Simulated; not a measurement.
# Geometry relaxation of PH3

System: PH3.
Method: r2SCAN/def2-SVP, RKS.

Figures and captions count atoms from 1; the log counts them from 0 in places.

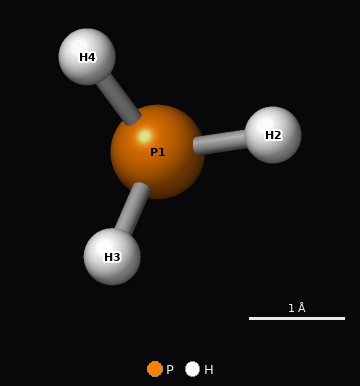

*The structure as given in the input (ball-and-stick view, seen on its broad side; atoms are numbered from 1 in the order of the input).*

Bond lengths as drawn: H–P 1.41 Å.

Input file
```yaml
crystal:
  periodic: [false, false, false]
  atoms:
    - symbol: P
      position_ang: [-0.593300, 0.062600, -1.026600]
    - symbol: H
      position_ang: [-1.997500, -0.077200, -1.021800]
    - symbol: H
      position_ang: [-0.318900, -0.855700, -2.062100]
    - symbol: H
      position_ang: [-0.526800, 1.240500, -1.800800]
basis:
  gaussian:
    orbitals: def2-SVP
hamiltonian:
  xc: r2scan
relax: {}
```

Launched with:
```bash
dft run input.yaml --threads 1 --pin off --max-ram 3480MiB --events-out events.jsonl --progress --plain --runs-dir runs
```

What the program printed
```
The last accepted step is kept in runs//last_step.txt (removed where the run ends without a failure and the disk answers)
Functional definition: r2SCAN
  name "r2SCAN"
  parameter k0 = 0.174
  parameter k1 = 0.065
  parameter a1 = 4.9479
  exchange = r2scan_x(k0 = k0, k1 = k1, a1 = a1)
  correlation = r2scan_c
381 factors; their error is unknown
mean field evaluation 1: about -9333.1728 eV, gradient 9.1e0 eV
mean field evaluation 2: about -9333.3455 eV, gradient 6.7e0 eV
mean field evaluation 4: about -9333.4849 eV, gradient 2.4e-1 eV
mean field evaluation 8: about -9333.4791 eV, gradient 1.5e-3 eV
mean field -9333.47908463 eV, -342.9990299008 hartree, gradient 2.0e-5 eV, S^2 0.000000; 0 other end points of the search recorded, 0 dependent functions left out
the calculation of the forces begins
reference -9333.47909098 eV, -342.9990301340 hartree; 9, 9 occupied and 24, 24 virtual orbitals, 381 factors
relax step   1: F+E_penalty+E_count = -9333.47908463 eV  Δ(F+E_penalty+E_count) = +0.000e0 eV  max|allowed force component| = 1.071e0 eV/Å  Δτ_max = 0.0000 Å  (21 SCF iters, accepted)
these checks for a lower state are left out or cut short: starts, cluster_reference, orbital_swaps, neighbouring_geometries, increment
381 factors; their error is unknown
mean field evaluation 16: about -9333.5277 eV, gradient 1.2e-5 eV
mean field -9333.52767932 eV, -343.0008157229 hartree, gradient 5.1e-5 eV, S^2 0.000000; 0 other end points of the search recorded, 0 dependent functions left out
the calculation of the forces begins
reference -9333.52768564 eV, -343.0008159552 hartree; 9, 9 occupied and 24, 24 virtual orbitals, 381 factors
relax step   2: F+E_penalty+E_count = -9333.52767932 eV  Δ(F+E_penalty+E_count) = -4.859e-2 eV  max|allowed force component| = 1.136e-1 eV/Å  Δτ_max = 0.0727 Å  (22 SCF iters, accepted)
these checks for a lower state are left out or cut short: starts, cluster_reference, orbital_swaps, neighbouring_geometries, increment
381 factors; their error is unknown
mean field -9333.52952775 eV, -343.0008836512 hartree, gradient 3.6e-5 eV, S^2 0.000000; 0 other end points of the search recorded, 0 dependent functions left out
the calculation of the forces begins
reference -9333.52953408 eV, -343.0008838841 hartree; 9, 9 occupied and 24, 24 virtual orbitals, 381 factors
relax step   3: F+E_penalty+E_count = -9333.52952775 eV  Δ(F+E_penalty+E_count) = -1.848e-3 eV  max|allowed force component| = 1.981e-2 eV/Å  Δτ_max = 0.0134 Å  (22 SCF iters, accepted)
these checks for a lower state are left out or cut short: starts, cluster_reference, orbital_swaps, neighbouring_geometries, increment
381 factors; their error is unknown
mean field -9333.52956771 eV, -343.0008851198 hartree, gradient 3.0e-5 eV, S^2 0.000000; 0 other end points of the search recorded, 0 dependent functions left out
the calculation of the forces begins
reference -9333.52957405 eV, -343.0008853526 hartree; 9, 9 occupied and 24, 24 virtual orbitals, 381 factors
relax step   4: F+E_penalty+E_count = -9333.52956771 eV  Δ(F+E_penalty+E_count) = -3.996e-5 eV  max|allowed force component| = 2.054e-4 eV/Å  Δτ_max = 0.0016 Å  (17 SCF iters, accepted)
381 factors; their error is unknown
mean field evaluation 32: about -9333.5348 eV, gradient 2.8e-1 eV
```

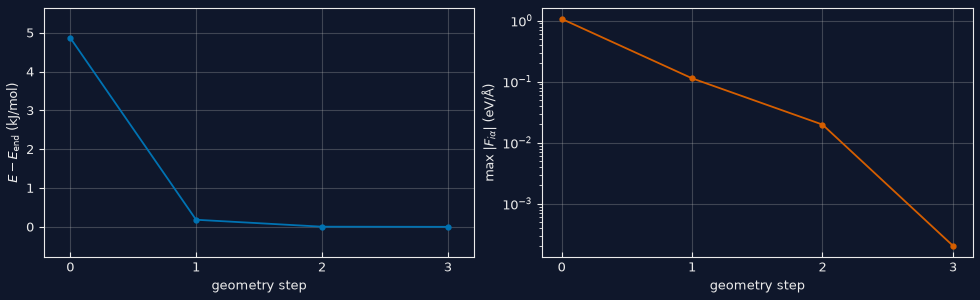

*Progress of the relaxation, step by step (the first geometry is step 0 here and step 1 in the log).*

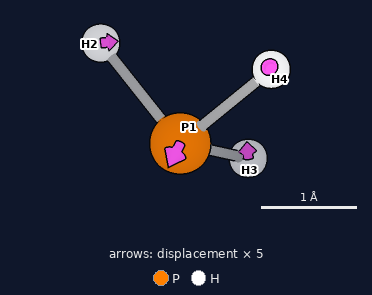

*The starting structure with the displacements as pink arrows, magnified 5 times (ball-and-stick view, seen at an oblique angle). The two geometries are laid on each other by the best rigid fit.*

The largest move after the best rigid fit is that of P1, 0.066 Å. By element the largest moves are P 0.066 Å, H 0.040 Å. Among the contacts that change: P1–H2 1.411 → 1.429 Å. Among the angles that change: H2–P1–H3 97.6° → 92.6°. After 3 geometry steps the energy has fallen by 4.87 kJ/mol. Largest force component: 1.1 eV/Å at the start, 0.0002 eV/Å at the end. (Atoms are counted from 1 in the order of the input.)

```
mean field -9333.52956771 eV, -343.0008851198 hartree, gradient 3.0e-5 eV, S^2 0.000000; 1 other end points of the search recorded, 0 dependent functions left out
the calculation of the forces begins
reference -9333.52957405 eV, -343.0008853526 hartree; 9, 9 occupied and 24, 24 virtual orbitals, 381 factors
Total energy: -9333.52957405 eV, -343.0008853526 hartree
Atom 0 at    -0.559832     0.058884    -0.969728 Å, force    -0.000128     0.000018    -0.000205 eV/Å
Atom 1 at    -1.980467    -0.071125    -1.057028 Å, force     0.000066    -0.000001     0.000058 eV/Å
Atom 2 at    -0.346937    -0.828815    -2.069449 Å, force     0.000029     0.000016     0.000074 eV/Å
Atom 3 at    -0.549264     1.211256    -1.815095 Å, force     0.000033    -0.000034     0.000073 eV/Å
Dipole moment:    -0.100859     0.011345    -0.171225 e Å
```

Trajectory as extended XYZ (Å, eV, eV/Å), 4 frames, from step=1 to step=4
```
4
Properties=species:S:1:pos:R:3:forces:R:3 step=1 energy=-9333.47909
P    -0.5933    0.0626   -1.0266    0.6285  -0.0685   1.0713
H    -1.9975   -0.0772   -1.0218   -0.3107   0.0061  -0.2977
H    -0.3189   -0.8557   -2.0621   -0.1486  -0.0713  -0.4007
H    -0.5268    1.2405   -1.8008   -0.1691   0.1337  -0.3729
4
Properties=species:S:1:pos:R:3:forces:R:3 step=2 energy=-9333.52768
P    -0.5564    0.0585   -0.9640    0.0259  -0.0022   0.0459
H    -1.9716   -0.0693   -1.0647   -0.1125  -0.0168   0.0451
H    -0.3540   -0.8196   -2.0672    0.0536  -0.0945  -0.0589
H    -0.5544    1.2006   -1.8154    0.0329   0.1136  -0.0321
4
Properties=species:S:1:pos:R:3:forces:R:3 step=3 energy=-9333.52953
P    -0.5601    0.0589   -0.9702   -0.0088   0.0009  -0.0150
H    -1.9817   -0.0714   -1.0561    0.0198   0.0026  -0.0048
H    -0.3460   -0.8301   -2.0698   -0.0072   0.0151   0.0121
H    -0.5486    1.2127   -1.8152   -0.0039  -0.0186   0.0078
4
Properties=species:S:1:pos:R:3:forces:R:3 step=4 energy=-9333.52957
P    -0.5598    0.0589   -0.9697   -0.0001   0.0000  -0.0002
H    -1.9805   -0.0711   -1.0570    0.0001   0.0000   0.0001
H    -0.3469   -0.8288   -2.0694    0.0000   0.0000   0.0001
H    -0.5493    1.2113   -1.8151    0.0000   0.0000   0.0001
```

Key numbers

| quantity | value |
| --- | --- |
| outcome | converged |
| total energy | −343.000885 hartree |
| basis functions | 33 |
| largest force | 0.000 eV/Å |
| SCF solution under orbital rotations | stable |
| dipole moment | 0.96 D |
| hardware | 1 thread of Arm Neoverse V2, 24 GiB of memory available, shared host |
| wall time | 3.3 s |
| peak memory | 0.089 GiB |
